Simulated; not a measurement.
Consider ZrSe2/ZrSe2 (1T multilayer).

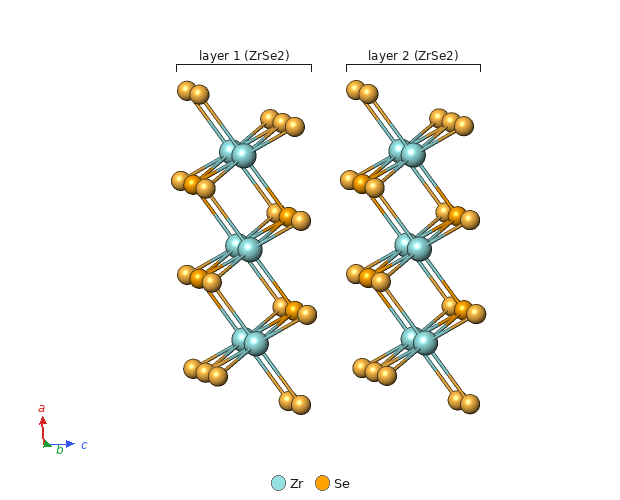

The structure (zirconium light teal, selenium orange). 2×1×1 cells are drawn. Some periodic images of atoms are drawn too.

The cell holds 6 atoms: 2 Zr and 4 Se. Cell: a = 3.712 Å, b = 3.712 Å, c = 41.400 Å, α = 90.0°, β = 90.0°, γ = 120.0°. Regions: layer 1 (ZrSe2), 3 atoms (1 Zr and 2 Se); layer 2 (ZrSe2), 3 atoms (1 Zr and 2 Se). Vacuum lies along c.

```xyz
6
Lattice="3.7125 0.0000 0.0000 -1.8562 3.2151 0.0000 0.0000 0.0000 41.4000" Properties=species:S:1:pos:R:3
Zr    0.0000    0.0000   17.7247
Se    0.0000    2.1434   19.2971
Se    1.8562    1.0717   16.1600
Zr    0.0000    0.0000   23.6753
Se    0.0000    2.1434   25.2400
Se    1.8562    1.0717   22.1029
```

The structure was relaxed with LDA. The runs that relaxed it are not among those shown. PAW set soft_2, made with PBE.

Gaps computed with an electronic-structure code without a self-energy: LDA 0.17 eV, LDA+SOC 0.02 eV and HSE06 0.88 eV.

**Question.** Estimate the G0W0@LDA gap with 6×6×1 mesh, 588 empty bands, screening to 65 eV, default PAW files.

About 0.77 eV: on its mesh the run moves the gap from 0.17 eV by +0.60 eV. Among the scalar-relativistic levels given, HSE06 is nearest (+0.11 eV). Spin-orbit coupling is not in that value; its −0.15 eV at the LDA level would bring it to about 0.62 eV. Bands and cutoff are finite, so the gap is not at the basis limit. The miss can reach some tenths of an eV and take either sign; the mesh is an error of its own. The mesh in the plane is coarse for a sheet; gap and any exciton binding can still move on denser ones. The many-body steps are scalar-relativistic: spin-orbit coupling is not in them.

Wall times in the study that this comes from, which may hold more runs than are used here (ZrSe2, 6 atoms, k-mesh 6×6×1, cutoff 420 eV), all on 4 threads of Arm Neoverse V1, shared host:

| run | level | empty bands | screening cutoff | frequencies | wall time |
| --- | --- | --- | --- | --- | --- |
| SCF and bands | LDA | – | – | – | 7.8 s |
| G0W0 | LDA | 588 | 65 eV | contour deformation | 7.9 min |
| SCF and bands | HSE06 | – | – | – | 2.8 min |
| SCF and bands | LDA, spin-orbit | – | – | – | 42 s |

[Paths, hosts, dates, memory and timing lines, banners, echoed tables and standing remarks are left out of the program output.]

[Logs are printed without paths, hosts, clocks, repeated set-up lines and the standing remarks that a program may print on its own settings, such as how far it seeks lower states.]

[Runs of the session that timed out or met a known fault of the program may be left out.]

[Cells called generated may have been cut or substituted from an entry of the Crystallography Open Database or the Materials Project.]

[Hosts, paths, dates, database ids (printed as entryN), source tags and the programs' standing remarks are cut or masked in the printed files.]
